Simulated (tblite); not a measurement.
## C7H9NO: geometry relaxation (part 1 of 4)

The run: geometry relaxation of C7H9NO. Method and program: GFN2-xTB geometry optimisation, gas phase (tblite 0.8.0).

It belongs to a series of runs on one base structure; here: H replaced by C=C.

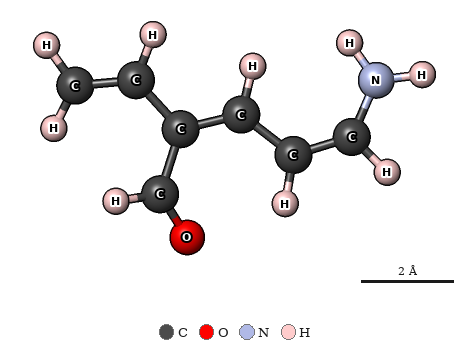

*The starting structure (ball-and-stick view, seen on its broad side).*

Bond lengths as drawn: C–C 1.34 to 1.50 Å, C–H 1.08 to 1.10 Å, C–N 1.35 Å, C–O 1.23 Å and H–N 1.01 to 1.02 Å.

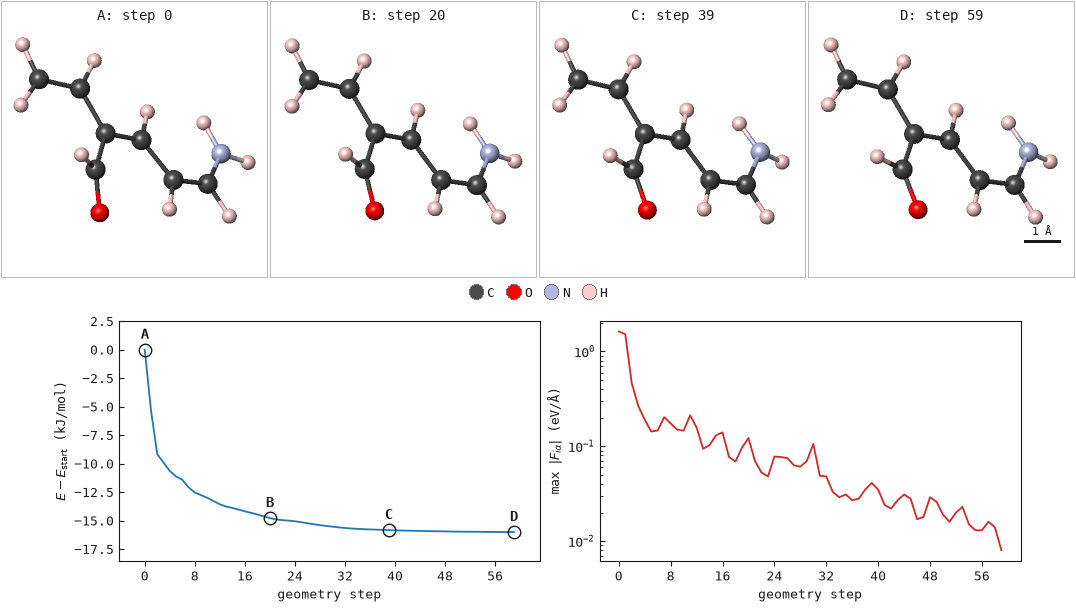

*Frames of the relaxation (ball-and-stick view, seen at a tilt) above the curves, on which the letters mark them (steps are counted from 0).*

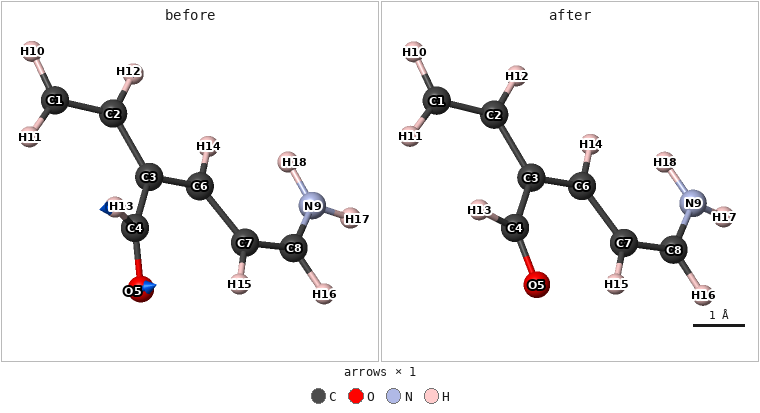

*Before (left) and after (right) the relaxation, at one scale (ball-and-stick view, seen at a tilt). The blue arrows give the displacements, at true length.*

The largest moves after the best rigid fit, 0.38 Å, are those of O5 and H13. By element the largest moves are O 0.38 Å, H 0.38 Å, N 0.07 Å, C 0.05 Å. Among the contacts that change: C3–C4 1.495 → 1.454 Å, C6–C7 1.444 → 1.414 Å, C1–C2 1.356 → 1.330 Å, C7–C8 1.336 → 1.358 Å. Among the angles that change: C7–C8–N9 130.5° → 126.9°, C7–C6–H14 114.3° → 117.2°, C3–C4–O5 124.9° → 127.5°. The energy falls by 16.0 kJ/mol in 59 geometry steps. Largest force component: 1.6 eV/Å at the start, 0.008 eV/Å at the end. (Atoms are counted from 1 in the order of the input.)

These pictures come from the run below.

Input file:
```
{"job": {"kind": "relax", "xc": "GFN2-xTB", "basis": "xTB"}, "charge": 0, "multiplicity": 1}
C      3.291100     0.392000     0.378700
C      1.981000     0.683400     0.185300
C      0.987400    -0.193000    -0.408800
C      1.422800    -1.372900    -1.217200
O      0.786800    -2.420900    -1.334600
C     -0.330600     0.144500    -0.308800
C     -1.479200    -0.516400    -0.883400
C     -2.747000    -0.121700    -0.736400
N     -3.265900     0.928700    -0.064400
H      3.931700     1.119400     0.861600
H      3.732700    -0.550900     0.094800
H      1.630400     1.643600     0.554300
H      2.410500    -1.271300    -1.667800
H     -0.568200     1.031700     0.270500
H     -1.312600    -1.404500    -1.473700
H     -3.530200    -0.719400    -1.214800
H     -4.272900     1.079000    -0.040800
H     -2.676400     1.555000     0.455700
```

The first line tells a small driver script what to run in tblite; the rest is the geometry in Å.

Run as:
```bash
OMP_NUM_THREADS=1 python <driver script> task.json out
```

Log:
```
step      E/eV     max force
  0    -720.00219    1.791
  1    -720.05749    1.890
  2    -720.09714    0.477
  3    -720.10477    0.268
  4    -720.11242    0.202
  5    -720.11741    0.188
  6    -720.12045    0.190
  7    -720.12724    0.215
  8    -720.13203    0.178
  9    -720.13440    0.163
 10    -720.13686    0.150
 11    -720.13984    0.232
 12    -720.14277    0.174
 13    -720.14471    0.127
 14    -720.14606    0.117
 15    -720.14754    0.143
 16    -720.14912    0.150
 17    -720.15055    0.085
 18    -720.15198    0.099
 19    -720.15361    0.107
 20    -720.15528    0.134
 21    -720.15650    0.080
 22    -720.15713    0.053
 23    -720.15758    0.048
 24    -720.15816    0.081
 25    -720.15899    0.084
 26    -720.15995    0.078
 27    -720.16085    0.072
 28    -720.16166    0.067
 29    -720.16241    0.072
 30    -720.16308    0.123
 31    -720.16371    0.061
 32    -720.16425    0.050
 33    -720.16473    0.040
 34    -720.16504    0.036
 35    -720.16538    0.041
 36    -720.16559    0.037
 37    -720.16578    0.034
 38    -720.16598    0.037
 39    -720.16622    0.048
 40    -720.16645    0.045
 41    -720.16660    0.029
 42    -720.16671    0.028
 43    -720.16682    0.029
 44    -720.16695    0.031
 45    -720.16707    0.034
 46    -720.16717    0.023
 47    -720.16726    0.025
 48    -720.16737    0.030
 49    -720.16750    0.028
 50    -720.16758    0.020
 51    -720.16764    0.018
 52    -720.16769    0.021
 53    -720.16775    0.026
 54    -720.16781    0.019
 55    -720.16786    0.015
 56    -720.16790    0.016
 57    -720.16793    0.017
 58    -720.16795    0.016
 59    -720.16797    0.008
```

Trajectory as extended XYZ (Å, eV, eV/Å), 45 of the 60 frames kept, from step=0 to step=59:
```
18
Properties=species:S:1:pos:R:3:forces:R:3 step=0 energy=-720.00219
C     3.2911    0.3920    0.3787   -1.1850   0.3540  -0.0960
C     1.9810    0.6834    0.1853    1.3620  -0.4430   0.2160
C     0.9874   -0.1930   -0.4088    0.1440  -0.4790  -0.7630
C     1.4228   -1.3729   -1.2172   -1.3170  -0.7260   0.9720
O     0.7868   -2.4209   -1.3346    0.8040   1.4540  -0.0600
C    -0.3306    0.1445   -0.3088   -0.8630  -0.3020  -0.1820
C    -1.4792   -0.5164   -0.8834    1.6230   0.0390   0.2440
C    -2.7470   -0.1217   -0.7364   -1.3530  -0.2460  -0.2630
N    -3.2659    0.9287   -0.0644   -0.4840   0.3640   0.2070
H     3.9317    1.1194    0.8616   -0.0480  -0.2170  -0.1450
H     3.7327   -0.5509    0.0948   -0.0620   0.1560   0.0180
H     1.6304    1.6436    0.5543   -0.0940  -0.1470  -0.1090
H     2.4105   -1.2713   -1.6678    0.2860   0.0640  -0.1650
H    -0.5682    1.0317    0.2705    0.0970   0.0530  -0.0170
H    -1.3126   -1.4045   -1.4737    0.1290   0.0470   0.0770
H    -3.5302   -0.7194   -1.2148    0.2830   0.1450   0.0700
H    -4.2729    1.0790   -0.0408    0.7130  -0.0880   0.0200
H    -2.6764    1.5550    0.4557   -0.0370  -0.0280  -0.0230
18
Properties=species:S:1:pos:R:3:forces:R:3 step=1 energy=-720.05749
C     3.2741    0.3971    0.3774    0.9950  -0.2660   0.1810
C     2.0005    0.6770    0.1884   -1.0990  -0.0020  -0.2200
C     0.9895   -0.1998   -0.4197   -0.2440   0.1540  -0.1650
C     1.4040   -1.3833   -1.2033    0.9450   1.5200   0.6080
O     0.7983   -2.4001   -1.3354   -0.8310  -1.1220  -0.2910
C    -0.3430    0.1401   -0.3114    0.4930   0.0240   0.1410
C    -1.4560   -0.5159   -0.8799   -0.9460   0.1680   0.0840
C    -2.7664   -0.1252   -0.7402    0.7960  -0.0730   0.0510
N    -3.2729    0.9340   -0.0614    0.2310  -0.1030  -0.0530
H     3.9310    1.1163    0.8596   -0.1270  -0.2320  -0.1610
H     3.7318   -0.5487    0.0951   -0.1780   0.3250   0.0510
H     1.6291    1.6415    0.5528   -0.0010  -0.3320  -0.1810
H     2.4146   -1.2704   -1.6701   -0.1340   0.0620   0.0990
H    -0.5668    1.0325    0.2703    0.0740  -0.0050  -0.0680
H    -1.3107   -1.4038   -1.4726    0.1980  -0.0010   0.0460
H    -3.5262   -0.7173   -1.2138   -0.1450  -0.1700  -0.1790
H    -4.2628    1.0777   -0.0406   -0.0280   0.0670   0.0660
H    -2.6769    1.5546    0.4553    0.0020  -0.0130  -0.0090
18
Properties=species:S:1:pos:R:3:forces:R:3 step=3 energy=-720.10477
C     3.2812    0.3944    0.3792   -0.2660   0.0130  -0.0290
C     1.9900    0.6736    0.1853    0.1020  -0.1320  -0.0270
C     0.9858   -0.1964   -0.4240   -0.0280   0.0630  -0.0750
C     1.4112   -1.3722   -1.1920    0.0940   0.0670   0.1610
O     0.7926   -2.4025   -1.3394   -0.0710   0.1290  -0.0670
C    -0.3387    0.1399   -0.3091   -0.1490  -0.0120   0.0180
C    -1.4667   -0.5137   -0.8778    0.2040  -0.0570   0.0430
C    -2.7581   -0.1260   -0.7393   -0.2040  -0.0680  -0.0430
N    -3.2682    0.9314   -0.0628    0.0060   0.0150   0.0100
H     3.9293    1.1118    0.8565    0.0010  -0.0630  -0.0430
H     3.7288   -0.5430    0.0957   -0.0210   0.0310  -0.0270
H     1.6281    1.6344    0.5486   -0.0740  -0.1660  -0.1100
H     2.4122   -1.2685   -1.6675   -0.0530   0.0770   0.1350
H    -0.5645    1.0326    0.2686    0.0830   0.0350  -0.0350
H    -1.3059   -1.4029   -1.4707    0.1370   0.0680   0.0940
H    -3.5277   -0.7201   -1.2172    0.0630  -0.0080  -0.0480
H    -4.2616    1.0790   -0.0390    0.1450   0.0130   0.0420
H    -2.6767    1.5544    0.4553    0.0310  -0.0050   0.0020
18
Properties=species:S:1:pos:R:3:forces:R:3 step=4 energy=-720.11242
C     3.2770    0.3939    0.3791   -0.0740  -0.0240  -0.0140
C     1.9891    0.6689    0.1835   -0.0370   0.0110  -0.0190
C     0.9837   -0.1931   -0.4274    0.0020  -0.0320  -0.0170
C     1.4140   -1.3703   -1.1844   -0.0160   0.0360   0.0160
O     0.7911   -2.3967   -1.3420   -0.0700   0.0790  -0.0360
C    -0.3403    0.1395   -0.3077   -0.1430   0.0120  -0.0010
C    -1.4670   -0.5141   -0.8761    0.1910  -0.0440   0.0480
C    -2.7590   -0.1273   -0.7395   -0.1480  -0.1030  -0.0670
N    -3.2655    0.9301   -0.0635   -0.0560   0.0710   0.0440
H     3.9288    1.1087    0.8544   -0.0170  -0.0310  -0.0240
H     3.7271   -0.5400    0.0953    0.0060  -0.0480  -0.0490
H     1.6261    1.6279    0.5445   -0.0900  -0.0860  -0.0720
H     2.4100   -1.2661   -1.6634    0.0360   0.0750   0.1400
H    -0.5617    1.0332    0.2671    0.0530   0.0760  -0.0050
H    -1.3009   -1.4010   -1.4678    0.1240   0.0190   0.0620
H    -3.5270   -0.7215   -1.2197    0.0570   0.0010  -0.0380
H    -4.2584    1.0798   -0.0374    0.1280   0.0070   0.0350
H    -2.6759    1.5544    0.4554    0.0530  -0.0180  -0.0040
18
Properties=species:S:1:pos:R:3:forces:R:3 step=5 energy=-720.11741
C     3.2737    0.3923    0.3790   -0.1030  -0.0190  -0.0380
C     1.9854    0.6652    0.1811    0.0720   0.0230  -0.0090
C     0.9815   -0.1908   -0.4309   -0.0600  -0.0680   0.0620
C     1.4156   -1.3683   -1.1769   -0.0450   0.0810  -0.1160
O     0.7885   -2.3890   -1.3452   -0.1160  -0.0670  -0.0300
C    -0.3439    0.1395   -0.3062    0.0060   0.0540   0.0100
C    -1.4654   -0.5148   -0.8733    0.0070  -0.0320   0.0280
C    -2.7608   -0.1305   -0.7408   -0.0020  -0.0050   0.0080
N    -3.2635    0.9300   -0.0634    0.0410  -0.0220  -0.0120
H     3.9277    1.1048    0.8517   -0.0170   0.0170   0.0060
H     3.7255   -0.5380    0.0940    0.0290  -0.1240  -0.0680
H     1.6222    1.6198    0.5391   -0.1260   0.0650  -0.0060
H     2.4089   -1.2622   -1.6566    0.1060   0.0600   0.1430
H    -0.5579    1.0355    0.2656    0.0150   0.1020   0.0150
H    -1.2933   -1.3991   -1.4639    0.1120  -0.0380   0.0270
H    -3.5257   -0.7232   -1.2232    0.0080  -0.0210  -0.0510
H    -4.2532    1.0810   -0.0351   -0.0060   0.0220   0.0340
H    -2.6740    1.5539    0.4553    0.0780  -0.0260  -0.0030
18
Properties=species:S:1:pos:R:3:forces:R:3 step=7 energy=-720.12724
C     3.2651    0.3870    0.3763    0.2030  -0.0680  -0.0200
C     1.9811    0.6613    0.1760   -0.1140   0.0940   0.0000
C     0.9741   -0.1910   -0.4312    0.0070  -0.0310   0.0790
C     1.4129   -1.3626   -1.1742   -0.1490  -0.0470  -0.1300
O     0.7776   -2.3786   -1.3530    0.0160  -0.0310  -0.0770
C    -0.3488    0.1442   -0.3024    0.0460   0.0700   0.0260
C    -1.4639   -0.5183   -0.8667   -0.0960   0.0280   0.0140
C    -2.7626   -0.1360   -0.7421    0.1410  -0.0140  -0.0010
N    -3.2569    0.9278   -0.0644   -0.0040   0.0030   0.0020
H     3.9238    1.0993    0.8474   -0.0680  -0.0140  -0.0130
H     3.7240   -0.5427    0.0871   -0.0460  -0.0340  -0.0270
H     1.6066    1.6119    0.5299   -0.0540   0.1240   0.0390
H     2.4148   -1.2516   -1.6343    0.0680  -0.0240   0.1100
H    -0.5508    1.0469    0.2640   -0.0370   0.0730   0.0100
H    -1.2723   -1.3989   -1.4554    0.0450  -0.0650   0.0160
H    -3.5230   -0.7276   -1.2327   -0.0080   0.0020  -0.0140
H    -4.2455    1.0845   -0.0287   -0.0230   0.0100   0.0210
H    -2.6648    1.5505    0.4548    0.0740  -0.0780  -0.0340
18
Properties=species:S:1:pos:R:3:forces:R:3 step=8 energy=-720.13203
C     3.2622    0.3827    0.3736    0.1740  -0.0290  -0.0230
C     1.9784    0.6612    0.1733   -0.1040   0.0780   0.0240
C     0.9699   -0.1924   -0.4289    0.0160   0.0260   0.0440
C     1.4078   -1.3599   -1.1770   -0.0950  -0.0570  -0.0410
O     0.7709   -2.3743   -1.3594    0.0660  -0.0220  -0.1300
C    -0.3513    0.1489   -0.2998    0.0450   0.0460   0.0270
C    -1.4635   -0.5202   -0.8626   -0.0200   0.0250  -0.0100
C    -2.7618   -0.1395   -0.7431    0.0670   0.0250   0.0090
N    -3.2535    0.9268   -0.0648    0.0060  -0.0310  -0.0230
H     3.9201    1.0963    0.8450   -0.0590  -0.0280  -0.0200
H     3.7225   -0.5475    0.0820   -0.0830   0.0210  -0.0020
H     1.5955    1.6111    0.5257    0.0270   0.0860   0.0400
H     2.4204   -1.2458   -1.6179   -0.0190  -0.0800   0.0800
H    -0.5476    1.0558    0.2636   -0.0580   0.0350  -0.0050
H    -1.2588   -1.4005   -1.4499   -0.0090  -0.0300   0.0400
H    -3.5213   -0.7299   -1.2386    0.0040   0.0230   0.0160
H    -4.2414    1.0868   -0.0245   -0.0210   0.0010   0.0130
H    -2.6572    1.5467    0.4536    0.0630  -0.0890  -0.0390
18
Properties=species:S:1:pos:R:3:forces:R:3 step=9 energy=-720.13440
C     3.2624    0.3807    0.3717    0.0150   0.0260  -0.0340
C     1.9768    0.6626    0.1728   -0.0090   0.0260   0.0360
C     0.9681   -0.1929   -0.4268    0.0280   0.0410   0.0050
C     1.4040   -1.3591   -1.1797   -0.0320  -0.0300   0.0390
O     0.7684   -2.3736   -1.3647    0.0620  -0.0130  -0.1500
C    -0.3518    0.1519   -0.2983    0.0050   0.0210   0.0170
C    -1.4627   -0.5210   -0.8611   -0.0050   0.0480   0.0000
C    -2.7612   -0.1405   -0.7433    0.0690  -0.0140  -0.0200
N    -3.2518    0.9257   -0.0655   -0.0210   0.0030  -0.0040
H     3.9176    1.0947    0.8437   -0.0220  -0.0190  -0.0120
H     3.7207   -0.5501    0.0794   -0.0830   0.0270   0.0030
H     1.5908    1.6127    0.5248    0.0700   0.0490   0.0330
H     2.4228   -1.2446   -1.6089   -0.0610  -0.0960   0.0580
H    -0.5473    1.0607    0.2634   -0.0590   0.0140  -0.0140
H    -1.2529   -1.4018   -1.4466   -0.0290  -0.0140   0.0480
H    -3.5203   -0.7304   -1.2408    0.0100   0.0270   0.0260
H    -4.2400    1.0879   -0.0223    0.0110  -0.0090   0.0080
H    -2.6525    1.5433    0.4524    0.0510  -0.0880  -0.0380
18
Properties=species:S:1:pos:R:3:forces:R:3 step=11 energy=-720.13984
C     3.2616    0.3792    0.3657   -0.2120   0.0920  -0.0170
C     1.9738    0.6668    0.1742    0.0960  -0.0480   0.0160
C     0.9654   -0.1916   -0.4225   -0.0080   0.0140  -0.0400
C     1.3958   -1.3587   -1.1815    0.0870   0.0050   0.1200
O     0.7668   -2.3734   -1.3854   -0.0160   0.0440  -0.1140
C    -0.3523    0.1591   -0.2944   -0.0560  -0.0140  -0.0130
C    -1.4596   -0.5200   -0.8582    0.0550   0.0180   0.0020
C    -2.7577   -0.1424   -0.7448   -0.0410  -0.0200  -0.0320
N    -3.2491    0.9229   -0.0676   -0.0080   0.0160  -0.0030
H     3.9121    1.0911    0.8408    0.0750   0.0260   0.0120
H     3.7117   -0.5539    0.0742   -0.0480   0.0030  -0.0060
H     1.5868    1.6190    0.5250    0.1130  -0.0170   0.0160
H     2.4237   -1.2487   -1.5873   -0.0410  -0.0720   0.0150
H    -0.5507    1.0713    0.2620   -0.0370  -0.0140  -0.0230
H    -1.2434   -1.4049   -1.4367   -0.0450   0.0200   0.0510
H    -3.5175   -0.7298   -1.2435    0.0130  -0.0030   0.0140
H    -4.2367    1.0893   -0.0175    0.0420  -0.0200   0.0000
H    -2.6395    1.5310    0.4479    0.0320  -0.0310   0.0020
18
Properties=species:S:1:pos:R:3:forces:R:3 step=12 energy=-720.14277
C     3.2586    0.3799    0.3620   -0.1580   0.0710   0.0150
C     1.9717    0.6683    0.1750    0.0580  -0.0340  -0.0080
C     0.9635   -0.1898   -0.4213   -0.0430  -0.0160  -0.0230
C     1.3927   -1.3587   -1.1786    0.0900  -0.0070   0.0770
O     0.7659   -2.3712   -1.4015   -0.0630   0.0840  -0.0580
C    -0.3535    0.1631   -0.2920   -0.0440  -0.0210  -0.0290
C    -1.4574   -0.5186   -0.8563    0.0560  -0.0230  -0.0070
C    -2.7556   -0.1440   -0.7464   -0.1100   0.0130  -0.0110
N    -3.2473    0.9213   -0.0692    0.0370   0.0010  -0.0160
H     3.9101    1.0888    0.8388    0.0930   0.0380   0.0130
H     3.7043   -0.5550    0.0712   -0.0290  -0.0040  -0.0100
H     1.5874    1.6217    0.5253    0.1000  -0.0190   0.0150
H     2.4229   -1.2532   -1.5735    0.0280  -0.0430   0.0050
H    -0.5536    1.0773    0.2604   -0.0220  -0.0140  -0.0200
H    -1.2384   -1.4062   -1.4291   -0.0420   0.0170   0.0340
H    -3.5157   -0.7297   -1.2450    0.0050  -0.0300  -0.0030
H    -4.2336    1.0897   -0.0144    0.0240  -0.0180  -0.0010
H    -2.6307    1.5225    0.4451    0.0190   0.0060   0.0270
18
Properties=species:S:1:pos:R:3:forces:R:3 step=13 energy=-720.14471
C     3.2554    0.3811    0.3599   -0.0560   0.0320   0.0360
C     1.9696    0.6688    0.1751    0.0220  -0.0110  -0.0190
C     0.9612   -0.1886   -0.4211   -0.0150  -0.0380   0.0040
C     1.3920   -1.3588   -1.1746    0.0460  -0.0120   0.0110
O     0.7641   -2.3674   -1.4140   -0.0840   0.0940  -0.0150
C    -0.3549    0.1656   -0.2906   -0.0440  -0.0130  -0.0350
C    -1.4558   -0.5180   -0.8549   -0.0350  -0.0190  -0.0010
C    -2.7556   -0.1450   -0.7476   -0.0370  -0.0120  -0.0130
N    -3.2449    0.9200   -0.0707    0.0120   0.0300  -0.0030
H     3.9101    1.0874    0.8373    0.0760   0.0340   0.0030
H     3.6981   -0.5552    0.0689   -0.0170  -0.0010  -0.0080
H     1.5895    1.6227    0.5254    0.0650   0.0080   0.0210
H     2.4228   -1.2569   -1.5634    0.0860  -0.0250   0.0100
H    -0.5559    1.0814    0.2587   -0.0120  -0.0120  -0.0180
H    -1.2352   -1.4068   -1.4229   -0.0320  -0.0120   0.0050
H    -3.5143   -0.7304   -1.2465   -0.0140  -0.0470  -0.0160
H    -4.2308    1.0898   -0.0121    0.0280  -0.0160  -0.0010
H    -2.6242    1.5166    0.4436    0.0130   0.0220   0.0380
18
Properties=species:S:1:pos:R:3:forces:R:3 step=15 energy=-720.14754
C     3.2506    0.3836    0.3598    0.1310  -0.0390   0.0410
C     1.9668    0.6695    0.1742   -0.0370   0.0430   0.0050
C     0.9576   -0.1887   -0.4202    0.0300  -0.0050   0.0380
C     1.3934   -1.3592   -1.1694   -0.0300   0.0130  -0.0730
O     0.7565   -2.3569   -1.4313   -0.0630   0.0650   0.0100
C    -0.3586    0.1680   -0.2909    0.0160  -0.0140  -0.0240
C    -1.4565   -0.5185   -0.8532   -0.0820  -0.0260  -0.0060
C    -2.7574   -0.1470   -0.7499    0.0210  -0.0070   0.0070
N    -3.2407    0.9202   -0.0730    0.0030   0.0270  -0.0140
H     3.9138    1.0869    0.8349    0.0030  -0.0040  -0.0290
H     3.6890   -0.5549    0.0658    0.0000   0.0180   0.0110
H     1.5955    1.6245    0.5266   -0.0070   0.0400   0.0160
H     2.4281   -1.2633   -1.5490    0.0850  -0.0260   0.0410
H    -0.5593    1.0859    0.2553    0.0010  -0.0160  -0.0230
H    -1.2329   -1.4087   -1.4150   -0.0260  -0.0510  -0.0320
H    -3.5137   -0.7342   -1.2493   -0.0330  -0.0340  -0.0090
H    -4.2258    1.0891   -0.0089   -0.0020   0.0030   0.0100
H    -2.6151    1.5102    0.4438   -0.0090   0.0150   0.0300
```

Time and hardware: the GFN2-xTB geometry optimisation behind this (18 atoms in its input) took 0.31 s on one thread of Arm Neoverse V2, with a peak memory of 0.18 GiB. The host was shared with other jobs.
